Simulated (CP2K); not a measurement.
**GFN1-xTB run of AlBN2H4 (SMILES B1[NH][AlH][NH]1)**

What is the energy change on altering one bond length of AlBN2H4 at GFN1-xTB? 

The results are computed with CP2K 2026.2.

2 further runs of the same task are left out: 2 set aside as unsound or not needed.

## (1) The structure to begin with

The species is AlBN2H4 (8 atoms), meant as a singlet with charge 0. As SMILES, `B1[NH][AlH][NH]1`. The shape comes from GFN2-xTB, which is rough for such elements, and wasn't checked as a minimum.

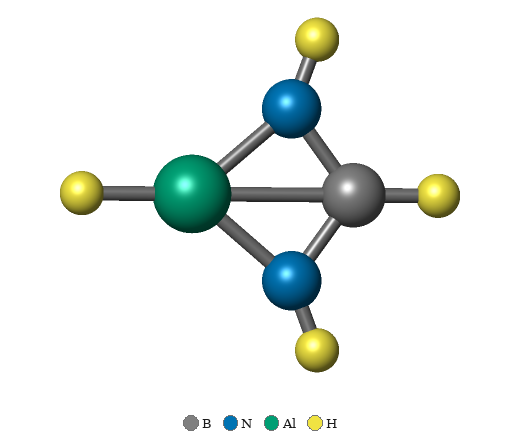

Viewed from a chosen angle; boron grey, nitrogen blue, aluminium teal, hydrogen yellow.

## (2) Energy and gradient at GFN1-xTB

Input file molecule.xyz:

```xyz
8

B     -0.829960     0.376870    -0.222250
N      0.304450     1.084440     0.333120
Al     1.137990    -0.516950     0.306540
N     -0.461300    -1.015120    -0.369430
H     -1.861250     0.847300    -0.502540
H      0.305930     2.072580     0.524970
H      2.485580    -1.126930     0.659530
H     -1.081430    -1.722180    -0.729920
```

Input file molecule.inp:

```
&GLOBAL
    PROJECT_NAME molecule
    RUN_TYPE ENERGY_FORCE
    PRINT_LEVEL MEDIUM
&END GLOBAL

&FORCE_EVAL
    METHOD QUICKSTEP
    &DFT
        CHARGE 0
        MULTIPLICITY 1
        &QS
            METHOD XTB
            EPS_DEFAULT 1.0E-10
            &XTB
                GFN_TYPE TBLITE
                &TBLITE
                    METHOD GFN1
                &END TBLITE
                CHECK_ATOMIC_CHARGES F
            &END XTB
        &END QS
        &POISSON
            PERIODIC NONE
            POISSON_SOLVER ANALYTIC
        &END POISSON
        &SCF
            SCF_GUESS ATOMIC
            EPS_SCF 1.0E-06
            MAX_SCF 150
            ADDED_MOS 2
            &DIAGONALIZATION
                ALGORITHM STANDARD
            &END DIAGONALIZATION
            &MIXING
                METHOD DIRECT_P_MIXING
                ALPHA 0.4
            &END MIXING
            &SMEAR ON
                METHOD FERMI_DIRAC
                ELECTRONIC_TEMPERATURE [K] 300
            &END SMEAR
        &END SCF
        &PRINT
            &MOMENTS
                PERIODIC F
                REFERENCE COM
                MAX_MOMENT 1
            &END MOMENTS
            &MO ON
                ENERGIES T
                OCCUPATION_NUMBERS T
                NDIGITS 6
                &EACH
                    QS_SCF 0
                &END EACH
                ADD_LAST NUMERIC
            &END MO
            &HIRSHFELD OFF
            &END HIRSHFELD
        &END PRINT
    &END DFT
    &SUBSYS
        &CELL
            ABC [angstrom] 14.3 13.8 11.4
            PERIODIC NONE
        &END CELL
        &TOPOLOGY
            COORD_FILE_NAME molecule.xyz
            COORD_FILE_FORMAT XYZ
            &CENTER_COORDINATES
            &END CENTER_COORDINATES
        &END TOPOLOGY
    &END SUBSYS
    &PRINT
        &FORCES ON
        &END FORCES
    &END PRINT
&END FORCE_EVAL
```

On the command line:

```console
$ OMP_NUM_THREADS=1 cp2k.psmp -i molecule.inp -o molecule.out
```

Standard output:

```text
CP2K| version string:                                       CP2K version 2026.2
[...]
 GLOBAL| Method name                                                        CP2K
[...]
 GLOBAL| Run type                                                   ENERGY_FORCE
[...]
                             - Atoms:                                          8
[...]
                             - Spherical basis functions:                     29
[...]
 Number of electrons:                                                         20
[...]
  *** SCF run converged in    15 steps ***
[...]
  Fermi energy:                                                -0.25623734433838
[...]
 TB_DIPOLE| Moment [Debye]          0.89280512      -0.40356897       0.23587967
 TB_DIPOLE| Derivative [a.u.]       0.00000000       0.00000000       0.00000000
[...]
 ENERGY| Total FORCE_EVAL ( QS ) energy [hartree]            -11.268966016592987
 FORCES| Atomic forces [hartree/bohr]
 FORCES|   Atom     x               y               z               |f|
 FORCES|      1 -7.50846561E-03  3.45460908E-03 -2.01331559E-03   8.50675140E-03
 FORCES|      2  3.30306399E-03 -1.72134851E-03  7.20486414E-04   3.79372812E-03
 FORCES|      3  1.11584939E-02 -5.22232671E-03  2.98562652E-03   1.26766971E-02
 FORCES|      4  3.30706595E-03 -1.68021915E-03  1.01510291E-03   3.84581012E-03
 FORCES|      5 -1.05630015E-02  4.78701783E-03 -2.85957301E-03   1.19444421E-02
 FORCES|      6 -1.60907304E-03  1.10109059E-03 -2.87278191E-04   1.97079814E-03
 FORCES|      7  3.44270627E-03 -1.55502900E-03  9.08306512E-04   3.88527507E-03
 FORCES|      8 -1.53079002E-03  8.36205866E-04 -4.69355569E-04   1.80633690E-03
 FORCES| Sum     1.06468653E-16  1.84097529E-16  1.13841228E-18
 FORCES| Total atomic force                                       2.12670567E-16
[...]
```

Run time: 0.97 s. Hardware: 1 thread of Intel Xeon 6975P-C (Granite Rapids), shared host; peak memory 0.19 GiB.

## (3) The distorted shape at the same level

Input file molecule.xyz:

```xyz
8

B     -0.767958     0.447563    -0.186207
N      0.366452     1.155133     0.369163
Al     1.199992    -0.446257     0.342583
N     -0.399298    -0.944427    -0.333387
H     -1.799248     0.917993    -0.466497
H      0.367932     2.143273     0.561013
H      2.547582    -1.056237     0.695573
H     -1.081430    -1.722180    -0.729920
```

Input file run.inp:

```
&GLOBAL
  PROJECT_NAME run
  RUN_TYPE ENERGY_FORCE
  PRINT_LEVEL MEDIUM
&END GLOBAL

&FORCE_EVAL
  METHOD QS
  &DFT
    CHARGE 0
    MULTIPLICITY 1
    &QS
      METHOD XTB
      EPS_DEFAULT 1.0E-10
      &XTB
        GFN_TYPE TBLITE
        &TBLITE
          METHOD GFN1
        &END TBLITE
        CHECK_ATOMIC_CHARGES F
      &END XTB
    &END QS
    &POISSON
      PERIODIC NONE
      POISSON_SOLVER ANALYTIC
    &END POISSON
    &SCF
      SCF_GUESS ATOMIC
      EPS_SCF 1.0E-06
      MAX_SCF 150
      ADDED_MOS 2
      &DIAGONALIZATION
        ALGORITHM STANDARD
      &END DIAGONALIZATION
      &MIXING
        METHOD DIRECT_P_MIXING
        ALPHA 0.4
      &END MIXING
      &SMEAR ON
        METHOD FERMI_DIRAC
        ELECTRONIC_TEMPERATURE [K] 300
      &END SMEAR
    &END SCF
    &PRINT
      &MOMENTS
        PERIODIC F
        REFERENCE COM
        MAX_MOMENT 1
      &END MOMENTS
      &MO ON
        ENERGIES T
        OCCUPATION_NUMBERS T
        NDIGITS 6
        &EACH
          QS_SCF 0
        &END EACH
        ADD_LAST NUMERIC
      &END MO
      &HIRSHFELD OFF
      &END HIRSHFELD
    &END PRINT
  &END DFT
  &SUBSYS
    &CELL
      ABC [angstrom] 14.3 13.9 11.4
      PERIODIC NONE
    &END CELL
    &TOPOLOGY
      COORD_FILE_NAME molecule.xyz
      COORD_FILE_FORMAT XYZ
      &CENTER_COORDINATES
      &END CENTER_COORDINATES
    &END TOPOLOGY
  &END SUBSYS
  &PRINT
    &FORCES ON
    &END FORCES
  &END PRINT
&END FORCE_EVAL
```

On the command line:

```console
$ OMP_NUM_THREADS=1 cp2k.psmp -i run.inp > run.out 2>&1
```

Standard output:

```text
CP2K| version string:                                       CP2K version 2026.2
[...]
 GLOBAL| Method name                                                        CP2K
[...]
 GLOBAL| Run type                                                   ENERGY_FORCE
[...]
                             - Atoms:                                          8
[...]
                             - Spherical basis functions:                     29
[...]
 Number of electrons:                                                         20
[...]
  *** SCF run converged in    16 steps ***
[...]
  Fermi energy:                                                -0.25666545525743
[...]
 TB_DIPOLE| Moment [Debye]          0.88568407      -0.39543686       0.23493000
 TB_DIPOLE| Derivative [a.u.]       0.00000000       0.00000000       0.00000000
[...]
 ENERGY| Total FORCE_EVAL ( QS ) energy [hartree]            -11.262856852864804
 FORCES| Atomic forces [hartree/bohr]
 FORCES|   Atom     x               y               z               |f|
 FORCES|      1 -9.04781120E-03  3.66822026E-03 -2.51754580E-03   1.00824979E-02
 FORCES|      2  2.96027801E-03 -3.09525495E-03  3.31199736E-04   4.29575865E-03
 FORCES|      3  1.15246860E-02 -5.57648539E-03  3.04897944E-03   1.31609974E-02
 FORCES|      4 -3.05107464E-02 -4.10920656E-02 -1.88297364E-02   5.45345989E-02
 FORCES|      5 -1.05178778E-02  4.87638029E-03 -2.82551194E-03   1.19326592E-02
 FORCES|      6 -1.65104262E-03  8.13172611E-04 -3.69297822E-04   1.87711809E-03
 FORCES|      7  3.30380321E-03 -1.56624193E-03  8.56562336E-04   3.75525345E-03
 FORCES|      8  3.39387108E-02  4.19722747E-02  2.03053504E-02   5.76698812E-02
 FORCES| Sum     1.38777878E-16 -7.63278329E-17 -3.46944695E-18
 FORCES| Total atomic force                                       1.58421194E-16
[...]
```

It took 0.99 s on 1 thread of Intel Xeon 6975P-C (Granite Rapids), shared host; peak memory 0.19 GiB.

## (4) Results

At GFN1-xTB:

| quantity | value |
| --- | --- |
| first shape: total energy | -11.26897 Eh |
| first shape: dipole moment (from atomic charges alone) | 1.01 D |
| first shape: HOMO energy | -9.93 eV |
| first shape: LUMO energy | -6.08 eV |
| first shape: HOMO–LUMO gap | 3.86 eV |
| first shape: largest force on an atom | 0.652 eV/Å |
| distorted shape: total energy | -11.26286 Eh |
| distorted shape: dipole moment (from atomic charges alone) | 1.00 D |
| distorted shape: HOMO energy | -9.93 eV |
| distorted shape: LUMO energy | -6.09 eV |
| distorted shape: HOMO–LUMO gap | 3.84 eV |
| distorted shape: largest force on an atom | 2.966 eV/Å |
| energy change with the N4–H8 bond stretched from 1.007 to 1.108 Å | 0.166 eV |

In words: With the N4–H8 bond stretched from 1.007 to 1.108 Å the energy rises by 0.17 eV (16.0 kJ/mol). The first shape isn't relaxed at this level, so the change isn't measured from a minimum. The largest force (first shape) is 0.65 eV/Å: the shape isn't a stationary point for this species at this level. The dipole (first shape) comes from point charges on the atoms alone, without atomic dipoles, so it is partial. The dipole (distorted shape) comes from point charges on the atoms alone, without atomic dipoles, so it is partial.
